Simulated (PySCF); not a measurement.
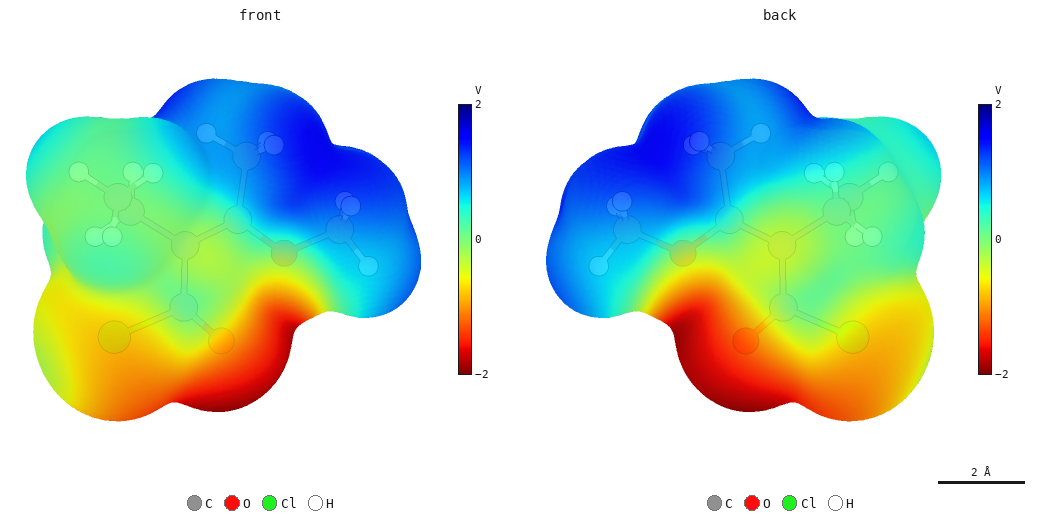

The picture shows: C₇H₁₁ClO₂ (SMILES CC/C(C(=O)Cl)=C(\C)OC). The electrostatic potential painted on the density surface at 0.002 e/bohr³, seen from the front and from behind; red is negative and blue positive.

Geometry: GFN2-xTB.

Theory: PBE0/pcSseg-1, SCF density, gas phase, non-relativistic (PySCF 2.14.0).

```xyz
21

C     2.3932   -0.8126    0.6691
C     1.6843   -0.5779   -0.6658
C     0.5916    0.4533   -0.5458
C     0.8709    1.8466   -0.8045
O     0.1276    2.7761   -0.8553
Cl    2.6186    2.2044   -1.0562
C    -0.6782    0.1328   -0.1502
C    -1.1039   -1.2549    0.2165
O    -1.5884    1.1124   -0.0769
C    -2.9026    0.8552    0.3588
H     1.6890   -1.1333    1.4333
H     3.1590   -1.5762    0.5587
H     2.8682    0.1052    1.0036
H     1.2765   -1.5166   -1.0425
H     2.4160   -0.2314   -1.3940
H    -0.2928   -1.9639    0.1174
H    -1.4531   -1.2771    1.2487
H    -1.9281   -1.5729   -0.4223
H    -3.4072    1.8193    0.3251
H    -2.9272    0.4734    1.3833
H    -3.4222    0.1551   -0.3014
```

Question: Which sites attract a positive test charge, and which a negative one?

Answer: A positive charge is drawn to the negative regions and a negative charge to the positive ones. The most negative region (about −1.9 V) lies over O5, the most positive (about +1.5 V) over H17, H18, H20 and H21. O5 is a likely acceptor of a hydrogen bond.

Run time: the PBE0/pcSseg-1 NMR shielding run behind this (21 atoms in its input) took 3.1 min (wall time) on one thread (processor not recorded).
